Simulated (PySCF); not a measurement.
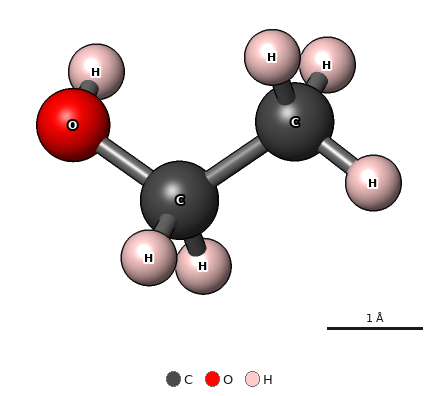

The input geometry (ball-and-stick view, seen at a tilt). Bond lengths as drawn: C–C 1.51 Å, C–H 1.09 to 1.10 Å, C–O 1.41 Å and H–O 0.96 Å.

## Run report: C2H6O, single-point calculation

System: C2H6O, multiplicity 3.
Method: wB97X/cc-pVDZ, UKS (PySCF 2.14.0).

The geometry is that of the parent species in another charge or spin state. The geometry comes from this level: PBE0-D4/def2-TZVP.

Input (job.py):
```python
from pyscf import gto, dft

mol = gto.Mole()
mol.atom = '''
C   -0.536400   0.571600  -0.468400
C    0.307400  -0.600000  -0.015300
O    1.205500  -0.261400   1.021600
H   -1.182000   0.285400  -1.302900
H    0.097600   1.400900  -0.789000
H   -1.181600   0.928100   0.340800
H    0.932300  -0.956600  -0.837500
H   -0.337800  -1.437600   0.285600
H    0.695000   0.069600   1.765000
'''
mol.charge = 0
mol.spin = 2
mol.basis = 'cc-pvdz'
mol.verbose = 3
mol.max_memory = 1860
mol.build()

mf = dft.UKS(mol, xc='wb97x')
mf.grids.level = 5
mf.conv_tol = 1e-10
mf.kernel()
if not mf.converged:
    mf = mf.newton().run(mf.mo_coeff, mf.mo_occ)

etot = mf.e_tot
print('E(%s) = %.9f' % ('WB97X', etot))
```

Hardware: 1 thread of Arm Neoverse V1, 24 GiB of memory available, shared host.

Launch command:
```bash
OMP_NUM_THREADS=1 python job.py
```

The program's output:
```
WARN: HOMO 0.0711483883616939 >= LUMO -0.355009339809878

WARN: HOMO -0.0682501882843294 >= LUMO -0.135399363279138

WARN: HOMO -0.0823258834660656 >= LUMO -0.183570593079309

WARN: HOMO -0.084880041311993 >= LUMO -0.153901019150613

WARN: HOMO -0.0903407147837543 >= LUMO -0.148916492186893

WARN: HOMO -0.0977375386695694 >= LUMO -0.135793491608813

WARN: HOMO -0.101044617859267 >= LUMO -0.130713043634484

WARN: HOMO -0.0996462184201357 >= LUMO -0.133295520258449

WARN: HOMO -0.101519413967134 >= LUMO -0.12949006947113

WARN: HOMO -0.100826675242903 >= LUMO -0.130196015659018

WARN: HOMO -0.10071957754639 >= LUMO -0.130089315980968

WARN: HOMO -0.101017433146897 >= LUMO -0.12967595895512

WARN: HOMO -0.10072286868283 >= LUMO -0.130140626598761

WARN: HOMO -0.100819514407041 >= LUMO -0.130046605559818

WARN: HOMO -0.100815971659127 >= LUMO -0.130021842762946

WARN: HOMO -0.100816654991104 >= LUMO -0.130033698165611

WARN: HOMO -0.10081596476319 >= LUMO -0.130036869515955

WARN: HOMO -0.100814864864989 >= LUMO -0.130039295936203

WARN: HOMO -0.100815011386582 >= LUMO -0.130041098967437

WARN: HOMO -0.100814937653894 >= LUMO -0.130041639284971

WARN: HOMO -0.100814977940343 >= LUMO -0.130041871165933

converged SCF energy = -154.719465593783  <S^2> = 2.004323  2S+1 = 3.0028806
E(WB97X) = -154.719465594
```

Results in brief:

| quantity | value |
| --- | --- |
| outcome | converged |
| total energy | −154.719466 hartree |
| basis functions | 72 |
| ⟨S²⟩ | 2.004 |
| dipole moment | 3.81 D |
| wall time | 48 s |
| peak memory | 0.38 GiB |
